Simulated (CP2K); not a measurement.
# DFTB2 run of HNO3 (SMILES O=[N+]([O-])O)

Aim: the vertical ionisation energy of HNO3 at DFTB2, from 2 runs. 

The results are computed with CP2K 2026.2.

5 further runs of the same task are left out: 4 that didn't finish, 1 set aside as unsound or not needed.

### 1 Starting point

The species is HNO3 (5 atoms), meant as a singlet with charge 0. SMILES: `O=[N+]([O-])O`. Geometry: relaxed at PBE0-D4/def2-TZVP. This is one conformer, not always the lowest.

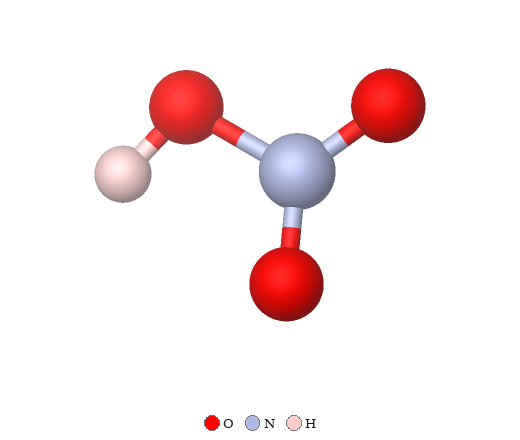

Viewed from a chosen angle; oxygen red, nitrogen light blue, hydrogen pink.

### 2 The energy at DFTB2

The input, molecule.inp:

```
&global
   project_name molecule
   run_type ENERGY
   print_level MEDIUM
&end

&force_eval
   method QUICKSTEP
   &dft
      &qs
         method DFTB
         eps_default 1.0E-10
         &dftb
            self_consistent T
            &parameter
               param_file_path DFTB/scc
               param_file_name scc_parameter
               uff_force_field uff_table
            &end
         &end
      &end
      &poisson
         periodic NONE
         poisson_solver ANALYTIC
      &end
      &scf
         scf_guess ATOMIC
         eps_scf 1.0E-06
         max_scf 40
         &ot
            minimizer CG
            preconditioner FULL_SINGLE_INVERSE
         &end
         &outer_scf
            eps_scf 1.0E-06
            max_scf 10
         &end
      &end
      # extra output
      &print
         &moments
            periodic F
            reference COM
            max_moment 1
         &end
         &mo_cubes
            nlumo 3
            nhomo -1
            write_cube F
         &end
         &hirshfeld OFF
         &end
      &end
   &end
   &subsys
      &cell
         abc 14.2 14.1 13.5
         periodic NONE
      &end
      &coord
         UNIT bohr
         O      2.4904134    -0.5967755     1.4106806
         N      0.4782708    -0.5286131     0.4274372
         O     -1.1271082    -2.1239766     0.2673018
         O     -0.0832991     1.7630200    -0.7066820
         H     -1.7582768     1.4863452    -1.3987186
      &end
      &topology
         &center_coordinates
         &end
      &end
   &end
&end
```

Command:

```console
$ OMP_NUM_THREADS=1 cp2k.psmp -i molecule.inp -o molecule.out
```

The log of the run:

```text
CP2K| version string:                                       CP2K version 2026.2
[...]
 GLOBAL| Method name                                                        CP2K
[...]
 GLOBAL| Run type                                                         ENERGY
[...]
                             - Atoms:                                          5
[...]
                             - Spherical basis functions:                     17
[...]
 Number of electrons:                                                         24
[...]
     1 OT CG       0.80E-01    0.0     0.26653935       -10.3760113412 -1.04E+01
[...]
    39 OT CG       0.12E+00    0.0     0.00000093       -12.6684197351 -1.73E-11
  *** SCF run converged in    39 steps ***
[...]
 TB_DIPOLE| Moment [Debye]         -1.55826687       1.41164802      -1.27553010
 TB_DIPOLE| Derivative [a.u.]       0.00000000       0.00000000       0.00000000
 *** WARNING in qs_scf_post_tb.F:608 :: Printing of MO cube files not ***
 *** implemented for TB methods.                                      ***
 ENERGY| Total FORCE_EVAL ( QS ) energy [hartree]            -12.668419735052426
[...]
```

Wall time 0.48 s (1 thread of Arm Neoverse V2, shared host).

### 3 The doublet cation, same level

The input, gas.inp:

```
&GLOBAL
  PROJECT gas
  RUN_TYPE ENERGY
  PRINT_LEVEL MEDIUM
&END GLOBAL

&FORCE_EVAL
  METHOD Quickstep
  &DFT
    CHARGE 1
    MULTIPLICITY 2
    LSD T
    &QS
      METHOD DFTB
      EPS_DEFAULT 1.0E-10
      &DFTB
        SELF_CONSISTENT T
        &PARAMETER
          PARAM_FILE_PATH DFTB/scc
          PARAM_FILE_NAME scc_parameter
          UFF_FORCE_FIELD uff_table
        &END PARAMETER
      &END DFTB
    &END QS
    &POISSON
      PERIODIC NONE
      POISSON_SOLVER ANALYTIC
    &END POISSON
    &SCF
      SCF_GUESS ATOMIC
      EPS_SCF 1.0E-06
      MAX_SCF 40
      &OT
        MINIMIZER CG
        PRECONDITIONER FULL_SINGLE_INVERSE
      &END OT
      &OUTER_SCF
        EPS_SCF 1.0E-06
        MAX_SCF 10
      &END OUTER_SCF
    &END SCF
    &PRINT
      &MOMENTS
        PERIODIC F
        REFERENCE COM
        MAX_MOMENT 1
      &END MOMENTS
      &MO_CUBES
        NLUMO 3
        NHOMO -1
        WRITE_CUBE F
      &END MO_CUBES
      &HIRSHFELD OFF
      &END HIRSHFELD
    &END PRINT
  &END DFT
  &SUBSYS
    &CELL
      ABC 14.2 14.1 13.5
      PERIODIC NONE
    &END CELL
    &COORD
      UNIT bohr
      O      2.4904134    -0.5967755     1.4106806
      N      0.4782708    -0.5286131     0.4274372
      O     -1.1271082    -2.1239766     0.2673018
      O     -0.0832991     1.7630200    -0.7066820
      H     -1.7582768     1.4863452    -1.3987186
    &END COORD
    &TOPOLOGY
      &CENTER_COORDINATES
      &END CENTER_COORDINATES
    &END TOPOLOGY
  &END SUBSYS
&END FORCE_EVAL
```

Command:

```console
$ OMP_NUM_THREADS=1 cp2k.psmp -i gas.inp > gas.out 2>&1
```

The log of the run:

```text
CP2K| version string:                                       CP2K version 2026.2
[...]
 GLOBAL| Method name                                                        CP2K
[...]
 GLOBAL| Run type                                                         ENERGY
[...]
                             - Atoms:                                          5
[...]
                             - Spherical basis functions:                     17
[...]
 Number of electrons:                                                         12
[...]
     1 OT CG       0.80E-01    0.0     0.14125067       -10.0881847442 -1.01E+01
[...]
    25 OT CG       0.24E+00    0.0     0.00000061       -12.2063909109 -6.83E-11
  *** SCF run converged in    25 steps ***
[...]
 TB_DIPOLE| Moment [Debye]         -1.51754454       0.41289678      -0.87819451
 TB_DIPOLE| Derivative [a.u.]       0.00000000       0.00000000       0.00000000
 *** WARNING in qs_scf_post_tb.F:608 :: Printing of MO cube files not ***
 *** implemented for TB methods.                                      ***
 ENERGY| Total FORCE_EVAL ( QS ) energy [hartree]            -12.206390910856568
[...]
```

Run time: 1.1 s. Hardware: 1 thread of Arm Neoverse V2, shared host.

### 4 What came out

At DFTB2:

| quantity | value |
| --- | --- |
| singlet HNO3: total energy | -12.66842 Eh |
| singlet HNO3: dipole moment (from atomic charges alone) | 2.46 D |
| doublet cation: total energy | -12.20639 Eh |
| vertical ionisation energy (to the doublet cation) | 12.572 eV |

What this shows: The vertical ionisation energy comes to 12.57 eV (1213 kJ/mol). The dipole (singlet HNO3) comes from point charges on the atoms alone, without atomic dipoles, so it is partial.
